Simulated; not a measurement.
# PdRu4: what a guessed cell relaxes into, part 2 of 3

The task: take a trial cell of PdRu4 to zero force and stress.

DFT PBE, scalar-relativistic, plane waves, PAW. The steps go on from the part before.

### Step 3. Rough relaxation on the coarse mesh

input.yaml reads:

```yaml
crystal:
  lattice:
    - [3.89117128, 0.0, 0.0]
    - [0.0, 3.89117128, 0.0]
    - [0.0, 0.0, 4.33278682]
  atoms:
    - { symbol: Ru, position: [0.5, 0.0, 0.5] }
    - { symbol: Ru, position: [0.0, 0.5, 0.5] }
    - { symbol: Ru, position: [0.5, 0.0, 0.0] }
    - { symbol: Ru, position: [0.0, 0.5, 0.0] }
    - { symbol: Pd, position: [0.0, 0.0, 0.5] }
basis:
  ecutwfc: 420
kpoints:
  mp_grid: { grid: [4, 4, 4] }
hamiltonian:
  xc: pbe
scf:
  occupations: { method: gaussian, width: 0.1 }
  lower_state_search: "off"
output:
  forces: true
  stress: true
  eigenvalues: true
relax:
  adjacent_minimum: "off"
  f_tol: 0.04
  max_steps: 70
  cell: { stress_tol: 0.4 }
```

Command:

```bash
dft run input.yaml --threads 1 --pin off --max-ram 2560MiB --backend cpu --events-out ev --progress --plain --runs-dir out
```

What it wrote:

```text
Warning: RAYON_NUM_THREADS=1 ignored (pool sized by the plan → 1); use --threads N
Engine: dft, x86_64-unknown-linux-gnu
Pseudopotentials: kind: paw
Pseudopotential: Ru, paw, valence charge 16, recommended cutoff 420 eV (normal), Ru.paw
Pseudopotential: Pd, paw, valence charge 18, recommended cutoff 420 eV (normal), Pd.paw
Functional definition: PBE
  parameter kappa = 0.804
  parameter beta = 0.06672455060314922
  exchange = pbe_x(kappa = kappa, mu = beta*pi^2/3)
  correlation = pbe_c(beta = beta)
Crystal: 5 atoms, lattice volume = 65.604 Å³
Basis set: ecut = 420 eV, 1311 PW (Γ), exchange–correlation on 54×54×60 points (8 copies of the dense FFT grid, shifted against one another)
Bands: 50, of which v1, the nominal top of the filled ones, is band 41 counted from 1 (40 counted from 0)
Symmetry: 16 space group operations
Space group: P4/mmm (ITA 123), of the structure as read, at distance tolerance 4.0e-5 Å
k-points: 18 of 64
Non-local potential: Ru, projectors of the file, l = 0: 3, l = 1: 2, l = 2: 2, l = 3: 1
Non-local potential: Pd, projectors of the file, l = 0: 2, l = 1: 2, l = 2: 2, l = 3: 1
PAW form: soft (Blöchl's): semilocal exchange-correlation on the pseudo side does not see the compensation charge
PAW one-centre angular grid: Ru, 590 points (default); XC on 64 Gauss nodes
PAW one-centre angular grid: Pd, 590 points (default); XC on 64 Gauss nodes
Initial density: superposition of atomic densities (neutral atoms: chi_scale 0, normalization atom), corrected by the library's trained network
Initial wavefunctions: pseudopotential atomic-orbital guess
Functional: x = pbe(κ = 0.804, μ = 0.2195149727645171), c = pbe(β = 0.06672455060314922)
SCF iter   1: F=—  HF=-30464.081894 eV  |F-HF|=—  |Δ(HF+E_count)|=         —  Δρ=2.46e-2  dr2=5.00e-1  ethr=1.77e-3  ⟨swp⟩=6.2  Hψ=3286  notcnv=0
preconditioner: auto → Kerker (q_TF=auto, 2.832 Å⁻¹)  [metal: Δε(μ)=0.056 eV  Ē_g=7.477 eV  σ=0.100 eV  W_gap=0.31  n_scr=26 (ndim 8)  ℏωp=29.7 eV  f_vac=0.000  D(μ)=5.17/eV (n_scr^D=64)]
SCF iter   2: F=—  HF=-30464.034294 eV  |F-HF|=—  |Δ(HF+E_count)|=   4.76e-2  Δρ=1.12e-2  dr2=1.18e-1  ethr=6.10e-4  ⟨swp⟩=1.7  Hψ=1110  notcnv=0  defer=6
SCF iter   3: F=—  HF=-30464.013348 eV  |F-HF|=—  |Δ(HF+E_count)|=   2.09e-2  Δρ=2.43e-3  dr2=7.13e-3  ethr=1.44e-4  ⟨swp⟩=2.1  Hψ=1330  notcnv=0  defer=6
SCF iter   4: F=—  HF=-30464.011782 eV  |F-HF|=—  |Δ(HF+E_count)|=   1.57e-3  Δρ=7.58e-4  dr2=7.24e-4  ethr=8.70e-6  ⟨swp⟩=2.2  Hψ=1135  notcnv=0  defer=7
SCF iter   5: F=—  HF=-30464.011606 eV  |F-HF|=—  |Δ(HF+E_count)|=   1.75e-4  Δρ=2.75e-4  dr2=7.52e-5  ethr=8.83e-7  ⟨swp⟩=2.1  Hψ=1410  notcnv=0  defer=7
SCF iter   6: F=—  HF=-30464.011706 eV  |F-HF|=—  |Δ(HF+E_count)|=   9.92e-5  Δρ=7.45e-5  dr2=3.99e-6  ethr=9.17e-8  ⟨swp⟩=2.0  Hψ=1240  notcnv=0  defer=7
SCF iter   7: F=—  HF=-30464.011706 eV  |F-HF|=—  |Δ(HF+E_count)|=   6.00e-7  Δρ=1.74e-5  dr2=2.00e-7  ethr=4.86e-9  ⟨swp⟩=2.1  Hψ=1309  notcnv=0  defer=7
SCF iter   8: F=-30464.011706 eV  HF=-30464.011706 eV  |F-HF|=1.35e-9  |Δ(HF+E_count)|=   2.45e-8  Δρ=5.33e-6  dr2=9.13e-9  ethr=1.22e-10  ⟨swp⟩=8.8  Hψ=3425  notcnv=0
SCF 1 converged in 8 iterations: F = -30464.011706 eV  dr2 = 9.13e-9
relax step   1: F+E_penalty+E_count = -30464.01170631 eV  Δ(F+E_penalty+E_count) = +0.000e0 eV  max|allowed force component| = 5.800e-28 eV/Å  Δτ_max = 0.0000 Å  P = +166.260 GPa  Ω = 65.604 Å³  (8 SCF iters, dr2 threshold 1.00e-7 eV, accepted)
Crystal: 5 atoms, lattice volume = 74.081 Å³
Basis set: ecut = 420 eV, 1455 PW (Γ), exchange–correlation on 54×54×60 points (8 copies of the dense FFT grid, shifted against one another)
Initial density: handed on by an earlier stage of this run
Initial wavefunctions: those handed on with the density
iter 1 solved again at ethr=4.23e-4 eV; its pass at ethr=3.10e-3 eV (dr2=3.47e-1 eV) is discarded
SCF iter   1: F=—  HF=-30471.025948 eV  |F-HF|=—  |Δ(HF+E_count)|=         —  Δρ=1.65e-2  dr2=3.48e-1  ethr=4.23e-4  ⟨swp⟩=1.0  Hψ=4423  notcnv=0
preconditioner: auto → Kerker (q_TF=auto, 2.775 Å⁻¹)  [metal: Δε(μ)=0.030 eV  Ē_g=6.523 eV  σ=0.100 eV  W_gap=0.17  n_scr=26 (ndim 8)  ℏωp=28.0 eV  f_vac=0.000  D(μ)=5.90/eV (n_scr^D=80)]
SCF iter   2: F=—  HF=-30470.985057 eV  |F-HF|=—  |Δ(HF+E_count)|=   4.09e-2  Δρ=9.08e-3  dr2=1.22e-1  ethr=4.23e-4  ⟨swp⟩=1.4  Hψ=914  notcnv=0
SCF iter   3: F=—  HF=-30470.961594 eV  |F-HF|=—  |Δ(HF+E_count)|=   2.35e-2  Δρ=1.95e-3  dr2=8.28e-3  ethr=1.48e-4  ⟨swp⟩=2.0  Hψ=1139  notcnv=0
SCF iter   4: F=—  HF=-30470.960352 eV  |F-HF|=—  |Δ(HF+E_count)|=   1.24e-3  Δρ=6.66e-4  dr2=2.57e-4  ethr=1.01e-5  ⟨swp⟩=1.3  Hψ=1038  notcnv=0
SCF iter   5: F=—  HF=-30470.960268 eV  |F-HF|=—  |Δ(HF+E_count)|=   8.34e-5  Δρ=2.04e-4  dr2=5.39e-5  ethr=3.14e-7  ⟨swp⟩=2.0  Hψ=1495  notcnv=0
SCF iter   6: F=—  HF=-30470.960262 eV  |F-HF|=—  |Δ(HF+E_count)|=   6.80e-6  Δρ=6.08e-5  dr2=3.86e-6  ethr=6.57e-8  ⟨swp⟩=2.0  Hψ=1103  notcnv=0
SCF iter   7: F=—  HF=-30470.960262 eV  |F-HF|=—  |Δ(HF+E_count)|=   1.60e-7  Δρ=2.40e-5  dr2=5.75e-7  ethr=6.10e-10  ⟨swp⟩=7.7  Hψ=3745  notcnv=0
SCF iter   8: F=-30470.960261 eV  HF=-30470.960262 eV  |F-HF|=1.48e-8  |Δ(HF+E_count)|=   3.05e-8  Δρ=6.71e-6  dr2=4.06e-8  ethr=6.10e-10  ⟨swp⟩=4.0  Hψ=2708  notcnv=0
SCF 2 converged in 8 iterations: F = -30470.960261 eV  dr2 = 4.06e-8
relax step   2: F+E_penalty+E_count = -30470.96026149 eV  Δ(F+E_penalty+E_count) = -6.949e0 eV  max|allowed force component| = 1.079e-28 eV/Å  Δτ_max = 0.0000 Å  P = +89.430 GPa  Ω = 74.081 Å³  energy of the carried Pulay correction = -9.874e-3 eV  (8 SCF iters, dr2 threshold 5.00e-7 eV, accepted)
Crystal: 5 atoms, lattice volume = 83.030 Å³
Basis set: ecut = 420 eV, 1615 PW (Γ), exchange–correlation on 54×54×60 points (8 copies of the dense FFT grid, shifted against one another)
iter 1 solved again at ethr=7.29e-4 eV; its pass at ethr=3.10e-3 eV (dr2=5.98e-1 eV) is discarded
SCF iter   1: F=—  HF=-30474.861073 eV  |F-HF|=—  |Δ(HF+E_count)|=         —  Δρ=1.83e-2  dr2=5.97e-1  ethr=7.29e-4  ⟨swp⟩=1.0  Hψ=3676  notcnv=0
preconditioner: auto → Kerker (q_TF=auto, 2.723 Å⁻¹)  [metal: Δε(μ)=0.006 eV  Ē_g=5.714 eV  σ=0.100 eV  W_gap=0.03  n_scr=26 (ndim 8)  ℏωp=26.4 eV  f_vac=0.001  D(μ)=9.04/eV (n_scr^D=130)]
SCF iter   2: F=—  HF=-30474.813280 eV  |F-HF|=—  |Δ(HF+E_count)|=   4.78e-2  Δρ=8.61e-3  dr2=1.57e-1  ethr=7.28e-4  ⟨swp⟩=1.2  Hψ=905  notcnv=0
SCF iter   3: F=—  HF=-30474.791707 eV  |F-HF|=—  |Δ(HF+E_count)|=   2.16e-2  Δρ=2.71e-3  dr2=2.05e-2  ethr=1.91e-4  ⟨swp⟩=1.0  Hψ=932  notcnv=0
SCF iter   4: F=—  HF=-30474.789680 eV  |F-HF|=—  |Δ(HF+E_count)|=   2.03e-3  Δρ=7.37e-4  dr2=8.90e-4  ethr=2.50e-5  ⟨swp⟩=1.1  Hψ=1008  notcnv=0
SCF iter   5: F=—  HF=-30474.789637 eV  |F-HF|=—  |Δ(HF+E_count)|=   4.29e-5  Δρ=2.05e-4  dr2=5.31e-5  ethr=1.09e-6  ⟨swp⟩=2.6  Hψ=1419  notcnv=0
SCF iter   6: F=—  HF=-30474.789351 eV  |F-HF|=—  |Δ(HF+E_count)|=   2.85e-4  Δρ=6.92e-5  dr2=6.46e-6  ethr=6.47e-8  ⟨swp⟩=2.0  Hψ=1329  notcnv=0
SCF iter   7: F=—  HF=-30474.789352 eV  |F-HF|=—  |Δ(HF+E_count)|=   1.41e-7  Δρ=2.72e-5  dr2=8.80e-7  ethr=7.88e-9  ⟨swp⟩=2.1  Hψ=1153  notcnv=0
SCF iter   8: F=-30474.789351 eV  HF=-30474.789351 eV  |F-HF|=2.17e-8  |Δ(HF+E_count)|=   3.14e-8  Δρ=8.71e-6  dr2=6.38e-8  ethr=6.10e-10  ⟨swp⟩=7.3  Hψ=3168  notcnv=0
SCF 3 converged in 8 iterations: F = -30474.789351 eV  dr2 = 6.38e-8
relax step   3: F+E_penalty+E_count = -30474.78935146 eV  Δ(F+E_penalty+E_count) = -3.829e0 eV  max|allowed force component| = 9.624e-30 eV/Å  Δτ_max = 0.0000 Å  P = +42.201 GPa  Ω = 83.030 Å³  energy of the carried Pulay correction = -1.913e-2 eV  (8 SCF iters, dr2 threshold 5.00e-7 eV, accepted)
[... from here on, the SCF cycles and remarks between the steps are left out ...]
relax step   4: F+E_penalty+E_count = -30476.49452588 eV  Δ(F+E_penalty+E_count) = -1.705e0 eV  max|allowed force component| = 5.601e-30 eV/Å  Δτ_max = 0.0000 Å  P = +12.884 GPa  Ω = 91.999 Å³  energy of the carried Pulay correction = -2.748e-2 eV  (8 SCF iters, dr2 threshold 5.00e-7 eV, accepted)
relax step   5: F+E_penalty+E_count = -30476.74157142 eV  Δ(F+E_penalty+E_count) = -2.470e-1 eV  max|allowed force component| = 1.720e-29 eV/Å  Δτ_max = 0.0000 Å  P = -2.030 GPa  Ω = 98.352 Å³  energy of the carried Pulay correction = -3.331e-2 eV  (8 SCF iters, dr2 threshold 5.00e-7 eV, accepted)
relax step   6: F+E_penalty+E_count = -30476.80878977 eV  Δ(F+E_penalty+E_count) = -6.722e-2 eV  max|allowed force component| = 5.143e-29 eV/Å  Δτ_max = 0.0000 Å  P = +0.151 GPa  Ω = 97.230 Å³  energy of the carried Pulay correction = -3.214e-2 eV  (7 SCF iters, dr2 threshold 5.00e-7 eV, accepted)
relax step   7: F+E_penalty+E_count = -30476.80908892 eV  Δ(F+E_penalty+E_count) = -2.992e-4 eV  max|allowed force component| = 1.720e-29 eV/Å  Δτ_max = 0.0000 Å  P = +0.002 GPa  Ω = 97.304 Å³  energy of the carried Pulay correction = -3.222e-2 eV  (5 SCF iters, dr2 threshold 4.92e-7 eV, accepted)
relax step   8: F+E_penalty+E_count = -30477.26681884 eV  Δ(F+E_penalty+E_count) = -4.577e-1 eV  max|allowed force component| = 3.092e-29 eV/Å  Δτ_max = 0.0000 Å  P = +7.480 GPa  Ω = 97.304 Å³  stress off target by 9.98e0 GPa  SCF on the basis re-selected at this cell (its energy is not comparable with the rows above)  (9 SCF iters)
relax step   9: F+E_penalty+E_count = -30477.41705709 eV  Δ(F+E_penalty+E_count) = -1.502e-1 eV  max|allowed force component| = 1.128e-29 eV/Å  Δτ_max = 0.0000 Å  P = +2.690 GPa  Ω = 100.903 Å³  energy of the carried Pulay correction = -1.549e-3 eV  (7 SCF iters, dr2 threshold 5.00e-7 eV, accepted)
relax step  10: F+E_penalty+E_count = -30477.44986332 eV  Δ(F+E_penalty+E_count) = -3.281e-2 eV  max|allowed force component| = 1.672e-29 eV/Å  Δτ_max = 0.0000 Å  P = +0.415 GPa  Ω = 103.174 Å³  energy of the carried Pulay correction = -2.850e-3 eV  (7 SCF iters, dr2 threshold 5.00e-7 eV, accepted)
relax step  11: F+E_penalty+E_count = -30477.45048878 eV  Δ(F+E_penalty+E_count) = -6.255e-4 eV  max|allowed force component| = 1.511e-29 eV/Å  Δτ_max = 0.0000 Å  P = +0.034 GPa  Ω = 103.594 Å³  energy of the carried Pulay correction = -3.127e-3 eV  (6 SCF iters, dr2 threshold 5.00e-7 eV, accepted)
iter 1 solved again at ethr=1.31e-7 eV; its pass at ethr=3.10e-3 eV (dr2=1.07e-4 eV) is discarded
SCF iter   1: F=—  HF=-30477.451953 eV  |F-HF|=—  |Δ(HF+E_count)|=         —  Δρ=2.30e-4  dr2=2.92e-6  ethr=1.31e-7  ⟨swp⟩=3.0  Hψ=5572  notcnv=0
preconditioner: auto → LDOS  [metal: Δε(μ)=0.020 eV  Ē_g=4.458 eV  σ=0.100 eV  W_gap=0.11  n_scr=26 (ndim 8)  ℏωp=23.6 eV  f_vac=0.031  D(μ)=8.35/eV (n_scr^D=92)  β→1.0]
SCF iter   2: F=—  HF=-30477.452349 eV  |F-HF|=—  |Δ(HF+E_count)|=   3.96e-4  Δρ=4.07e-5  dr2=1.66e-6  ethr=3.57e-9  ⟨swp⟩=2.0  Hψ=1644  notcnv=0
SCF iter   3: F=—  HF=-30477.452349 eV  |F-HF|=—  |Δ(HF+E_count)|=   3.82e-7  Δρ=1.44e-5  dr2=1.85e-7  ethr=2.03e-9  ⟨swp⟩=2.1  Hψ=1558  notcnv=0
SCF iter   4: F=—  HF=-30477.452349 eV  |F-HF|=—  |Δ(HF+E_count)|=   1.23e-7  Δρ=7.13e-6  dr2=6.53e-8  ethr=2.26e-10  ⟨swp⟩=2.4  Hψ=1420  notcnv=0
SCF iter   5: F=—  HF=-30477.452349 eV  |F-HF|=—  |Δ(HF+E_count)|=   1.91e-8  Δρ=5.76e-6  dr2=3.79e-8  ethr=7.97e-11  ⟨swp⟩=1.0  Hψ=900  notcnv=0
SCF iter   6: F=—  HF=-30477.452349 eV  |F-HF|=—  |Δ(HF+E_count)|=   1.66e-8  Δρ=1.72e-6  dr2=4.17e-9  ethr=4.63e-11  ⟨swp⟩=1.6  Hψ=990  notcnv=0
SCF iter   7: F=-30477.452349 eV  HF=-30477.452349 eV  |F-HF|=1.16e-10  |Δ(HF+E_count)|=  5.82e-11  Δρ=2.94e-7  dr2=1.28e-10  ethr=3.90e-12  ⟨swp⟩=4.0  Hψ=2700  notcnv=0
SCF 12 converged in 7 iterations: F = -30477.452349 eV  dr2 = 1.28e-10
relax step  12: F+E_penalty+E_count = -30477.45234883 eV  Δ(F+E_penalty+E_count) = -1.860e-3 eV  max|allowed force component| = 1.436e-29 eV/Å  Δτ_max = 0.0000 Å  P = -0.024 GPa  Ω = 103.594 Å³  stress off target by 5.31e-2 GPa  SCF on the basis re-selected at this cell (its energy is not comparable with the rows above)  (7 SCF iters)
basis re-selected at this cell: Δ(F+E_penalty+E_count) = -1.860e-3 eV, ΔP = -0.058 GPa vs the last step (what re-selecting the basis moved, of the pressure what is left beyond the Pulay correction that the steps carried, after the strain that the cell walked since its last selection, with what the two solves' SCF thresholds leave and, on support functions, any second-order correction that the steps lacked; it is no measure of the basis error at this ecutwfc). This SCF's stress stands 5.31e-2 GPa from its target on what of the cell is left free (relax.cell.stress_tol is 4.00e-1 GPa) and its largest allowed force component is 1.44e-29 eV/Å (relax.f_tol is 4.00e-2 eV/Å): within both
SCF converged after 7 iterations
Free energy (F): -30477.452349 eV
Harris-Foulkes:  -30477.452349 eV  (|F-HF|=1.16e-10)
Internal energy: -30477.410588 eV  (E = F + TS)
E sigma→0 (E₀):  -30477.431468 eV
Entropy (-TS):   -0.041761 eV (-8.352 meV/atom)
Fermi energy:    13.673332 eV
--- Per-component energies (eV) ---
  E_band       = -1073.462924
  E_kinetic    = 2571.853618
  E_local      = -10685.687912  (includes V_loc(G=0)·N_el)
  E_nonlocal   = 1603.640948
  E_hartree    = 3908.956801
  E_xc         = -921.176662
  E_vxc        = -1155.048302  (∫ρ·V_xc dr)
  E_paw        = -17599.603762  (= ΣΔE_a)
  E_vpaw       = -1226.133420  (= ΣTr[D̂ρ^β])
  E_aug_tail   = -0.000528  (compensation charges beyond the density's cutoff)
  E_ewald      = -9355.393091
  E_smearing   = -0.041761  (= −TS)
  E_closure    = 0.000000  (closes the sum)
  Σ components = -30477.452349   (vs F -30477.452349, Δ=0.00e0)
--- Forces (eV/Å), atoms counted from 1 ---
  atom   1  Ru     0.00000000     0.00000000     0.00000000
  atom   2  Ru     0.00000000    -0.00000000     0.00000000
  atom   3  Ru     0.00000000     0.00000000     0.00000000
  atom   4  Ru     0.00000000    -0.00000000     0.00000000
  atom   5  Pd     0.00000000     0.00000000     0.00000000
  max |Σ_I F_I| component: 2.29e-29 eV/Å
--- Stress (GPa, compression-positive) ---
       -0.009816       0.000000       0.000000
        0.000000      -0.009816       0.000000
        0.000000       0.000000      -0.053146
  P = ⅓ Tr σ = -0.0243 GPa (-0.243 kbar)
--- Band table (eV; the first three rows and the last of 18) ---
  k-point 0: bands = ["-71.3552", "-59.2609", "-59.2569", "-58.6750", "-58.6703", "-37.3473", "-37.3473", "-36.7152", "-30.5193", "-30.5095", "-29.2253", "-29.2253", "-28.9709", "-28.9709", "-28.4627", "-28.4627", "-28.4026", "-28.4026", "-28.3334", "-28.3298", "7.5628", "7.6133", "7.8925", "8.0954", "8.0954", "8.1290", "8.2669", "9.7495", "9.9744", "9.9744", "10.6647", "11.9922", "12.2682", "12.2682", "12.9819", "13.2542", "13.6466", "13.9811", "14.2421", "14.3836", "14.7054", "15.1852", "15.1852", "15.2698", "15.2698", "15.4012", "15.4012", "15.7069", "16.7557", "19.5081"]
  k-point 1: bands = ["-71.3552", "-59.2348", "-59.2308", "-58.7038", "-58.6989", "-37.3473", "-37.3473", "-36.7152", "-30.2239", "-30.2150", "-29.2142", "-29.2142", "-28.9552", "-28.9552", "-28.6738", "-28.6689", "-28.4764", "-28.4764", "-28.4189", "-28.4189", "7.6598", "7.7894", "8.1772", "8.4481", "8.4481", "8.8166", "9.3224", "10.0367", "10.4878", "10.4878", "10.9532", "11.9169", "11.9856", "11.9856", "12.3804", "13.0315", "13.3262", "13.6395", "13.6395", "13.6715", "13.9220", "14.2954", "14.3238", "14.3238", "14.5227", "15.0092", "15.6773", "17.0170", "17.0170", "19.3244"]
  k-point 2: bands = ["-71.3552", "-59.2054", "-59.2017", "-58.7357", "-58.7307", "-37.3472", "-37.3472", "-36.7152", "-29.5777", "-29.5712", "-29.3647", "-29.3569", "-29.2027", "-29.2027", "-28.9383", "-28.9383", "-28.4909", "-28.4909", "-28.4359", "-28.4359", "7.6791", "7.9467", "8.2275", "8.9363", "8.9363", "10.4663", "10.8404", "11.2739", "11.2739", "11.3576", "11.7945", "11.8358", "11.8358", "11.8370", "11.9910", "12.0722", "12.1936", "12.3428", "12.3428", "12.6502", "13.4138", "13.4321", "13.4321", "13.7070", "13.8681", "14.1917", "14.8846", "18.4716", "18.4716", "19.1941"]
  k-point 17: bands = ["-71.3547", "-59.2054", "-59.2054", "-58.7332", "-58.7332", "-37.3110", "-37.3110", "-36.7145", "-29.5756", "-29.5756", "-29.3607", "-29.3607", "-29.2916", "-29.2478", "-28.9676", "-28.9139", "-28.5062", "-28.4718", "-28.4552", "-28.4213", "9.5420", "9.8666", "9.9478", "9.9478", "10.1472", "10.2282", "10.7128", "10.7128", "10.7886", "10.8512", "11.5598", "11.7530", "11.8065", "11.8065", "11.8464", "11.8464", "12.1578", "12.1578", "12.2457", "12.5122", "12.6047", "12.7068", "12.7068", "13.3019", "13.3019", "15.2674", "15.2674", "15.6362", "16.2480", "16.4593"]
--- Relaxed structure (10 steps of the walk, 10 accepted, 2 SCFs on fresh bases) ---
  F+E_penalty+E_count = -30477.45234883 eV   max|allowed force component| = 1.436e-29 eV/Å   (the final SCF, on the basis selected at the relaxed cell)
  cell:  # Å, volume = 103.5938 Å³
    - [4.750446551522098, -6.218958426197057e-33, -3.3799489758139985e-32]
    - [-4.732447355135949e-33, 4.750446551522098, -3.34537574537141e-33]
    - [-3.7635425920783726e-32, -3.725048036819628e-33, 4.590551744895778]
  atoms:
    - { symbol: Ru, position: [0.5, 4.3439529854587144e-35, 0.5] }
    - { symbol: Ru, position: [4.962660313206212e-34, 0.5, 0.5] }
    - { symbol: Ru, position: [0.5, -2.9377380045231136e-36, -2.430867204162166e-36] }
    - { symbol: Ru, position: [-9.348904763060028e-34, 0.5, 2.430867204163064e-36] }
    - { symbol: Pd, position: [8.85170326400176e-34, -7.026494424454098e-35, 0.5] }
```

Run time: 1.7 min. Hardware: 1 thread of AMD EPYC (Zen 3), shared host; peak memory 0.43 GiB.

Step by step:

```
step  energy from step 1 (eV/cell)  largest force component (eV/Å)  pressure (GPa)  volume (Å³)
   1                        0.0000                          0.0000          166.26        65.60
   2                       -6.9486                          0.0000           89.43        74.08
   3                      -10.7776                          0.0000           42.20        83.03
   4                      -12.4828                          0.0000           12.88        92.00
   5                      -12.7299                          0.0000           -2.03        98.35
   6                      -12.7971                          0.0000            0.15        97.23
   7                      -12.7974                          0.0000            0.00        97.30
   8                      -13.2551                          0.0000            7.48        97.30
   9                      -13.4054                          0.0000            2.69       100.90
  10                      -13.4382                          0.0000            0.41       103.17
  11                      -13.4388                          0.0000            0.03       103.59
  12                      -13.4406                          0.0000           -0.02       103.59
```

Step 1 is the start. Steps 8, 12 each repeat the geometry before them on a plane-wave basis chosen anew, so the energy can jump there without any move.

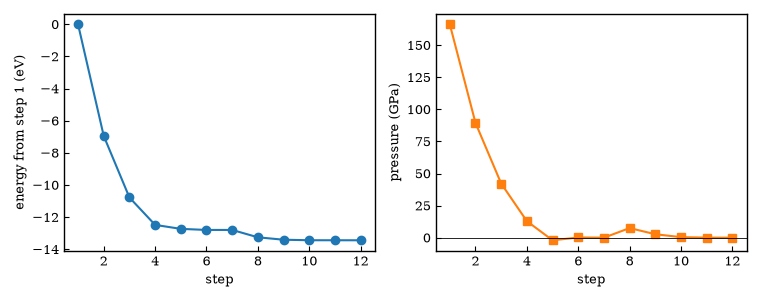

Energy and pressure along the relaxation.

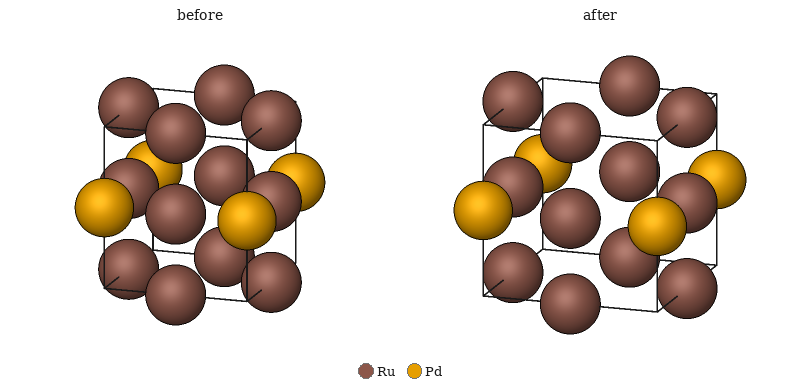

Before and after, at one scale.

|  | before | after | change |
| --- | --- | --- | --- |
| a (Å) | 3.891 | 4.750 | +22.1 % |
| b (Å) | 3.891 | 4.750 | +22.1 % |
| c (Å) | 4.333 | 4.591 | +5.9 % |
| volume (Å³/atom) | 13.12 | 20.72 | +57.9 % |
| shortest distance (Å) | 1.946 | 2.295 | +18.0 % |
| space group (0.01 Å) | P4/mmm | P4/mmm | same |

The run keeps the 16 symmetry operations of the start, so it could not have lowered the symmetry.

(Continued in part 3 of 3.)
